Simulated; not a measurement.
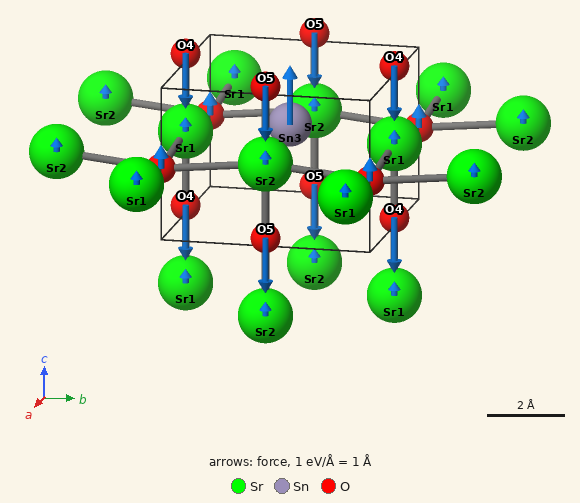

Starting geometry of a crystal of Sr2SnO3 (a generated structure, set up in P4mm) (coarse preliminary run) with the computed forces as blue arrows. A ball-and-stick model of the cell of the calculation, seen slightly off an axis.

The calculation used DFT PBE, scalar-relativistic, plane waves, PAW. Settings: plane-wave cutoff 420 eV; k-point mesh 4 × 4 × 4; occupations gaussian; smearing width 0.1 eV; no spin polarisation; cell and atoms relaxed; force threshold 0.04 eV/Å; at most 70 steps.

Question: What follows when this structure is relaxed?

Answer: It isn't relaxed: the largest force vector, on the Sn atom, is 1.61 eV/Å. The final displacements follow the starting forces only in part (cosine between the two patterns 0.69). The atom that moves furthest relative to the cell is the Sn atom (1.58 Å along +c). Largest moves by element: Sn 1.58 Å, Sr 0.40 Å, O 0.39 Å. Cell: a = b 5.642 → 4.803 Å (−14.9 %), c 4.126 → 5.071 Å (+22.9 %). Volume −10.9 %. Near-neighbour distances that change, for instance: O–Sn 3.323 → 2.409 Å, Sr–Sr 3.989 → 3.396 Å, Sn–Sr 2.842 → 3.403 Å, O–Sr 2.107 → 2.604 Å. New near contacts form: O–Sn (3.32 → 2.41 Å). Bond angles that change, for instance: Sr–O–Sr 168.4° → 177.6°, O–Sr–O 168.4° → 177.6°, O–Sr–O 84.2° → 91.2°. The space group stays P4mm (No. 99). Over 16 accepted moves (18 points after the start) the energy falls by 1274 meV per atom. The largest force component goes from 1.6 to 0.018 eV/Å. The pressure goes from 11.96 to 0.06 GPa. At 2 points the geometry stayed and the basis and grid were re-selected for the new cell (energy shift of 22.4 meV per atom at most each time). Cost: 78 s on 1 thread of Intel(R) Xeon(R) 6975P-C (Granite Rapids), with other jobs on the host, peak memory 0.42 GiB.

Limits of the set-up: the k-point mesh may be coarse for a cell with partly filled bands.
